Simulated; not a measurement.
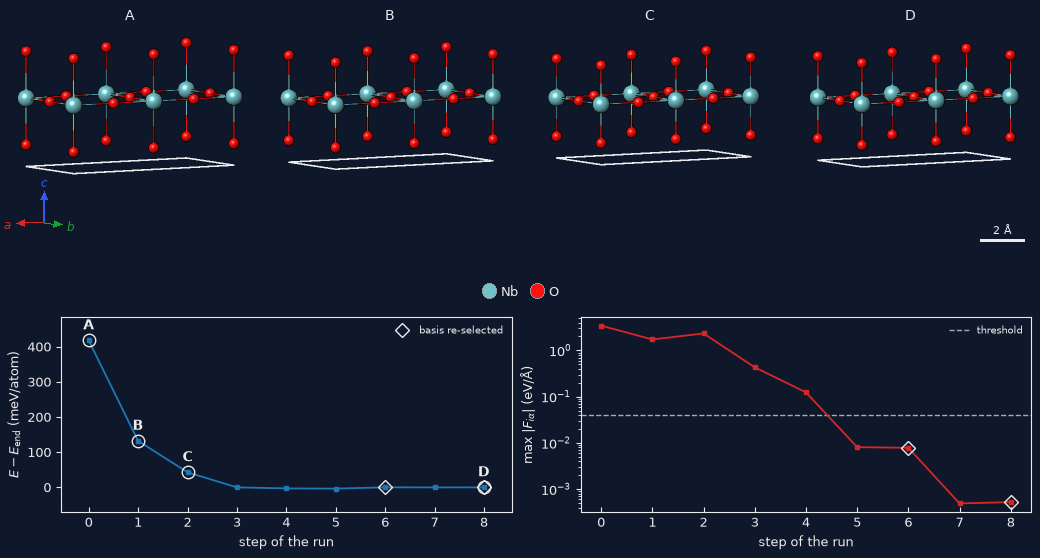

Frames of a relaxation of a free-standing layer of NbO$_{4}$ (a generated structure, set up in P4/mmm) (coarse preliminary run), marked on the history of the run. Style: ball-and-stick. Shown: the 2 × 1 repeat of the cell, outlined in the plane, without the vacuum, from a free direction.

These are results of DFT PBE, scalar-relativistic, plane waves, PAW, not measurements. Set-up: plane-wave cutoff 420 eV; k-point mesh 4 × 4 × 1; occupations gaussian; smearing width 0.1 eV; no spin polarisation; cell and atoms relaxed; force threshold 0.04 eV/Å; at most 70 steps.

Describe the path.

After 6 accepted moves (8 points after the start) the energy has fallen by 418 meV per atom. The largest force component goes from 3.4 to 0.00052 eV/Å. The SCF was repeated twice at an unchanged geometry on a basis and grid sized afresh for the cell, which shifted the energy by 3.7 meV per atom at most. The largest moves, 0.26 Å, are those of O atoms. Nb stays in place. In the plane the drawn cell goes a 8.602 → 7.969 Å (−7.4 %), b 4.301 → 3.984 Å (−7.4 %). Near-neighbour distances that change, for instance: Nb–O 2.169 → 1.908 Å, Nb–O 2.151 → 1.992 Å. The program noted that it reset the height of the cell. Cost: 45 s on 1 thread of Intel(R) Xeon(R) 6975P-C (Granite Rapids), on a shared host, peak memory 0.65 GiB. Energy changes below include the shifts from bases selected anew. From step 0 to 1: O atoms move most (0.19 Å), energy −286 meV per atom. From step 1 to 2: O atoms move most (0.17 Å), energy −89.4 meV per atom. From step 2 to 8: O atoms move most (0.11 Å), energy −42.8 meV per atom.

```
step  E − E(0), meV/atom  largest force component, eV/Å                      note
   0                0.00                         3.4299                          
   1             -285.54                         1.7217                          
   2             -374.92                         2.3243                          
   3             -417.78                         0.4309                          
   4             -420.70                         0.1241                          
   5             -421.34                         0.0081                          
   6             -417.61                         0.0078  same geometry, new basis
   7             -417.91                         0.0005                          
   8             -417.74                         0.0005  same geometry, new basis
```

Limits of the set-up: the cell has an odd number of electrons but was run without spin polarisation; an odd number of electrons was run without spin polarisation, which fails if the electron would localise.
